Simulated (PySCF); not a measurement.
Run report: C₅H₁₃NOSi, geometry relaxation

- system: C₅H₁₃NOSi
- method: PBE0-D3(BJ)/def2-SVP geometry optimisation, gas phase (PySCF 2.14.0)

It belongs to a series of runs on one base structure; here: H on C replaced by CH2OCH3.

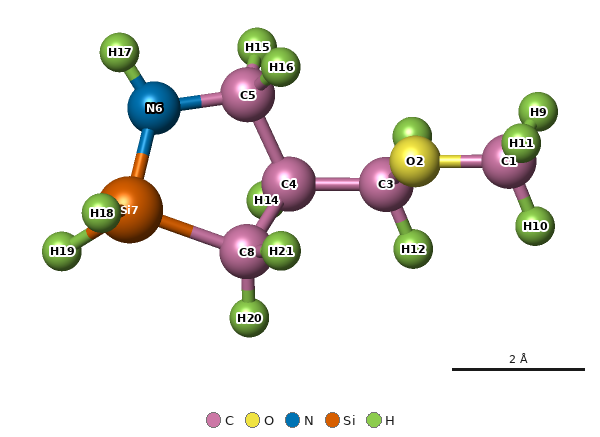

*The input geometry (ball-and-stick view, seen at a tilt; atoms are numbered from 1 in the order of the input).*

### The input
```
{"job": {"xc": "PBE0", "basis": "def2-SVP", "d3": "d3bj", "grid": 1, "shake": 0.01, "kind": "geom"}, "charge": 0, "multiplicity": 1}
C      3.102280    -0.710350     0.078480
O      1.687250    -0.564090     0.201980
C      1.173920     0.632040    -0.364400
C     -0.291960     0.689160    -0.208320
C     -0.758630     0.636090     1.252570
N     -2.183980     0.381140     1.259490
Si    -2.702730    -0.584050    -0.057480
C     -1.011800    -0.460750    -0.927230
H      3.604580     0.136730     0.608320
H      3.383150    -0.685260    -0.970990
H      3.346460    -1.637960     0.538310
H      1.467590     0.686090    -1.417350
H      1.625640     1.511920     0.138010
H     -0.688780     1.635720    -0.626220
H     -0.559740     1.588680     1.758250
H     -0.188910    -0.126360     1.789120
H     -2.608800     0.416320     2.168520
H     -3.090290    -1.966960     0.241240
H     -3.815180     0.100570    -0.734870
H     -1.093170    -0.279840    -1.989190
H     -0.468080    -1.376570    -0.774190
```

The first line tells a small driver script what to run in PySCF; the rest is the geometry in Å.

Launched with:
```bash
OMP_NUM_THREADS=1 python <driver script> task.json out
```

### Log
```
step   0  E = -617.00384992  max force = 0.037093
step   1  E = -617.01128044  max force = 0.007771
step   2  E = -617.01160753  max force = 0.001864
step   3  E = -617.01168669  max force = 0.001444
step   4  E = -617.01173471  max force = 0.001225
step   5  E = -617.01175661  max force = 0.000718
step   6  E = -617.01176222  max force = 0.000369
optimisation converged
```

### Trajectory as extended XYZ (Å, eV, eV/Å), 5 of the 7 frames kept, from step=0 to step=6
```
21
Properties=species:S:1:pos:R:3:forces:R:3 step=0 energy=-16789.52994
C     3.1023   -0.7104    0.0785   -1.8135   1.9074   0.3143
O     1.6872   -0.5641    0.2020    0.4275   0.2211  -0.2079
C     1.1739    0.6320   -0.3644    1.5323  -0.3152   0.6309
C    -0.2920    0.6892   -0.2083   -1.7243  -0.2786   0.2283
C    -0.7586    0.6361    1.2526   -0.0536   0.3541   0.0966
N    -2.1840    0.3811    1.2595    0.3510   0.1766   0.3162
Si   -2.7027   -0.5840   -0.0575    0.6537   0.3945  -0.4522
C    -1.0118   -0.4607   -0.9272   -0.8392   0.4602   0.2985
H     3.6046    0.1367    0.6083    0.0623  -0.3892  -0.1914
H     3.3832   -0.6853   -0.9710    0.3783  -0.1191  -0.5725
H     3.3465   -1.6380    0.5383    0.4570  -1.0910   0.4548
H     1.4676    0.6861   -1.4174    0.0177   0.0859  -0.5045
H     1.6256    1.5119    0.1380    0.1456   0.0294   0.0292
H    -0.6888    1.6357   -0.6262    0.2990  -0.0381  -0.0003
H    -0.5597    1.5887    1.7583    0.1919   0.2902   0.0629
H    -0.1889   -0.1264    1.7891    0.3250  -0.3708   0.1570
H    -2.6088    0.4163    2.1685   -0.2255   0.0453   0.2981
H    -3.0903   -1.9670    0.2412   -0.2262  -0.5936   0.0925
H    -3.8152    0.1006   -0.7349   -0.4691  -0.0184  -0.4026
H    -1.0932   -0.2798   -1.9892    0.0394   0.0475  -0.7522
H    -0.4681   -1.3766   -0.7742    0.4708  -0.7981   0.1043
21
Properties=species:S:1:pos:R:3:forces:R:3 step=2 energy=-16789.74103
C     3.0369   -0.8074   -0.0689    0.0436   0.0291   0.0079
O     1.6881   -0.5810    0.1814   -0.0785  -0.0522  -0.0290
C     1.2082    0.6279   -0.3308   -0.0432   0.0364  -0.0017
C    -0.3007    0.7024   -0.1545    0.0959  -0.0364   0.0178
C    -0.7199    0.6765    1.3216   -0.0174   0.0070   0.0285
N    -2.1525    0.4418    1.3502    0.0263  -0.0036   0.0169
Si   -2.7127   -0.4908   -0.0034   -0.0147  -0.0240  -0.0344
C    -1.0473   -0.4235   -0.8904   -0.0396  -0.0184  -0.0062
H     3.6834   -0.0314    0.3891   -0.0093  -0.0025  -0.0047
H     3.2578   -0.8308   -1.1554    0.0029  -0.0030   0.0104
H     3.3083   -1.7819    0.3635   -0.0291   0.0287  -0.0128
H     1.4595    0.7192   -1.4084   -0.0053  -0.0050   0.0028
H     1.6922    1.4843    0.1852    0.0154   0.0146   0.0024
H    -0.6310    1.6701   -0.5719    0.0205   0.0010  -0.0065
H    -0.4641    1.6391    1.8007    0.0027   0.0035  -0.0118
H    -0.1391   -0.1094    1.8436    0.0044   0.0000  -0.0023
H    -2.5952    0.4913    2.2583   -0.0008   0.0030  -0.0050
H    -3.1591   -1.8885    0.3181    0.0086   0.0008   0.0011
H    -3.8525    0.1445   -0.7425    0.0029   0.0177   0.0116
H    -1.1061   -0.2438   -1.9746    0.0142  -0.0021   0.0031
H    -0.5145   -1.3765   -0.7367    0.0005   0.0054   0.0120
21
Properties=species:S:1:pos:R:3:forces:R:3 step=3 energy=-16789.74318
C     3.0390   -0.7981   -0.0648    0.0093   0.0742   0.0352
O     1.6812   -0.5960    0.1580   -0.0248  -0.0316  -0.0408
C     1.2035    0.6175   -0.3443    0.0245   0.0243   0.0313
C    -0.2998    0.6940   -0.1592   -0.0153   0.0053   0.0031
C    -0.7102    0.6700    1.3199   -0.0201   0.0031  -0.0093
N    -2.1430    0.4400    1.3559    0.0225  -0.0115   0.0096
Si   -2.7180   -0.4850    0.0021   -0.0045   0.0104   0.0042
C    -1.0572   -0.4278   -0.8922   -0.0184   0.0256  -0.0014
H     3.6613   -0.0204    0.4245   -0.0115  -0.0257  -0.0220
H     3.2857   -0.7987   -1.1449    0.0100   0.0059  -0.0190
H     3.3112   -1.7752    0.3548    0.0119  -0.0428   0.0222
H     1.4526    0.7150   -1.4215   -0.0045   0.0036  -0.0109
H     1.6912    1.4698    0.1771    0.0119  -0.0065  -0.0130
H    -0.6255    1.6647   -0.5742   -0.0072  -0.0144   0.0007
H    -0.4472    1.6327    1.7948   -0.0031  -0.0008  -0.0016
H    -0.1286   -0.1179    1.8378    0.0053   0.0006   0.0051
H    -2.5813    0.4912    2.2658   -0.0041   0.0033   0.0048
H    -3.1712   -1.8801    0.3233   -0.0002  -0.0049  -0.0035
H    -3.8577    0.1661   -0.7230    0.0003   0.0037  -0.0006
H    -1.1167   -0.2466   -1.9759    0.0078  -0.0073  -0.0046
H    -0.5297   -1.3832   -0.7398    0.0101  -0.0147   0.0105
21
Properties=species:S:1:pos:R:3:forces:R:3 step=4 energy=-16789.74449
C     3.0438   -0.7906   -0.0625   -0.0339   0.0469   0.0217
O     1.6762   -0.6132    0.1234    0.0137  -0.0052  -0.0252
C     1.1989    0.6078   -0.3621    0.0630  -0.0032   0.0263
C    -0.3013    0.6873   -0.1642   -0.0569   0.0203   0.0028
C    -0.7005    0.6643    1.3184   -0.0009   0.0070  -0.0221
N    -2.1328    0.4375    1.3662    0.0053  -0.0244  -0.0035
Si   -2.7247   -0.4779    0.0123    0.0035   0.0220   0.0235
C    -1.0697   -0.4304   -0.8924    0.0054   0.0289   0.0018
H     3.6384   -0.0169    0.4644   -0.0002  -0.0108  -0.0099
H     3.3239   -0.7604   -1.1340    0.0067   0.0039  -0.0185
H     3.3166   -1.7744    0.3410    0.0148  -0.0395   0.0184
H     1.4419    0.7151   -1.4398   -0.0090   0.0103  -0.0111
H     1.6943    1.4529    0.1642    0.0020  -0.0151  -0.0098
H    -0.6266    1.6595   -0.5758   -0.0143  -0.0110   0.0009
H    -0.4316    1.6273    1.7893   -0.0007  -0.0016   0.0058
H    -0.1157   -0.1242    1.8319    0.0041  -0.0003   0.0069
H    -2.5650    0.4903    2.2789    0.0007   0.0035   0.0031
H    -3.1841   -1.8713    0.3312   -0.0071  -0.0028  -0.0050
H    -3.8645    0.1875   -0.6993   -0.0010  -0.0054  -0.0062
H    -1.1314   -0.2495   -1.9760    0.0010  -0.0108  -0.0050
H    -0.5464   -1.3885   -0.7409    0.0039  -0.0126   0.0049
21
Properties=species:S:1:pos:R:3:forces:R:3 step=6 energy=-16789.74524
C     3.0431   -0.7879   -0.0707   -0.0062  -0.0117  -0.0065
O     1.6699   -0.6259    0.0812    0.0076   0.0087   0.0025
C     1.1949    0.6044   -0.3820    0.0039  -0.0099  -0.0055
C    -0.3049    0.6867   -0.1679   -0.0097   0.0050  -0.0002
C    -0.6875    0.6617    1.3188    0.0080   0.0065  -0.0030
N    -2.1181    0.4302    1.3839   -0.0057  -0.0190   0.0016
Si   -2.7284   -0.4726    0.0305    0.0066   0.0036   0.0046
C    -1.0807   -0.4306   -0.8879    0.0038   0.0019  -0.0002
H     3.6168   -0.0237    0.4912    0.0022   0.0031   0.0020
H     3.3538   -0.7283   -1.1333   -0.0018  -0.0011   0.0011
H     3.3136   -1.7806    0.3162    0.0000   0.0058  -0.0039
H     1.4261    0.7268   -1.4613    0.0000   0.0030   0.0022
H     1.7005    1.4388    0.1503   -0.0025  -0.0007   0.0051
H    -0.6365    1.6582   -0.5754    0.0004   0.0005  -0.0014
H    -0.4163    1.6251    1.7877    0.0002  -0.0003   0.0017
H    -0.0943   -0.1250    1.8259   -0.0005   0.0000  -0.0001
H    -2.5408    0.4833    2.3010    0.0035   0.0033  -0.0007
H    -3.1942   -1.8652    0.3447   -0.0053   0.0018  -0.0005
H    -3.8698    0.2017   -0.6704   -0.0004   0.0000  -0.0010
H    -1.1483   -0.2549   -1.9721   -0.0022  -0.0040   0.0000
H    -0.5593   -1.3902   -0.7361   -0.0019   0.0032   0.0023
```

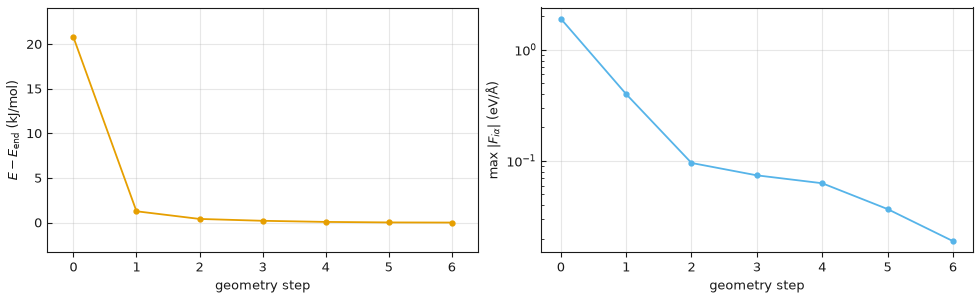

*Progress of the relaxation, step by step (steps are counted from 0).*

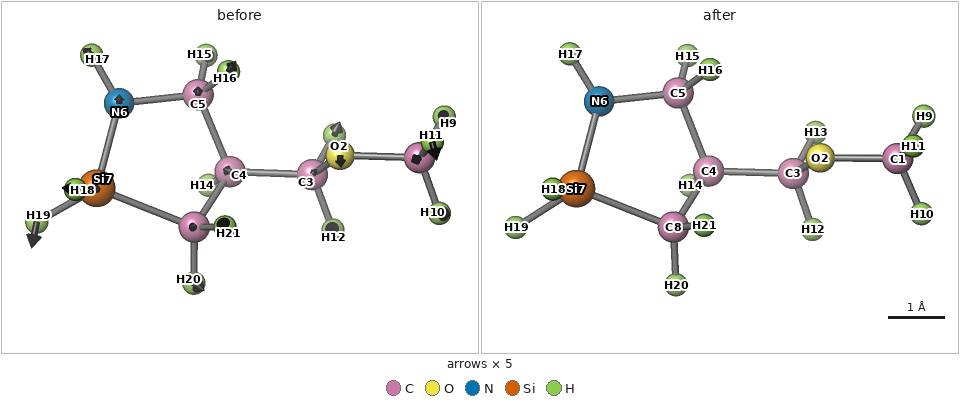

*Before (left) and after (right) the relaxation, at one scale (ball-and-stick view, seen at a tilt). The black arrows give the displacements, magnified 5 times.*

H19 moves most after the best rigid fit: 0.10 Å. By element the largest moves are H 0.10 Å, O 0.05 Å, C 0.04 Å, N 0.03 Å, Si 0.02 Å. Among the contacts that change: C3–C4 1.475 → 1.517 Å, C1–O2 1.428 → 1.391 Å, C1–H11 1.064 → 1.099 Å, Si7–H18 1.467 → 1.502 Å. Among the angles that change: N6–Si7–H19 108.7° → 113.4°, H10–C1–H11 112.2° → 108.5°, C3–C4–H14 110.4° → 107.0°. The energy falls by 20.8 kJ/mol in 6 geometry steps. The largest force component goes from 1.9 to 0.019 eV/Å. (Atoms are counted from 1 in the order of the input.)

### Results in brief

| quantity | value |
| --- | --- |
| outcome | converged |
| total energy | −617.011762 hartree |
| dipole moment | 1.85 D |
| point group | C1 |
| hardware | 1 CPU thread, shared host |
| wall time | 4.3 min |
| peak memory | 0.77 GiB |

Hardware used: one thread of AMD EPYC. The machine was shared with other jobs.
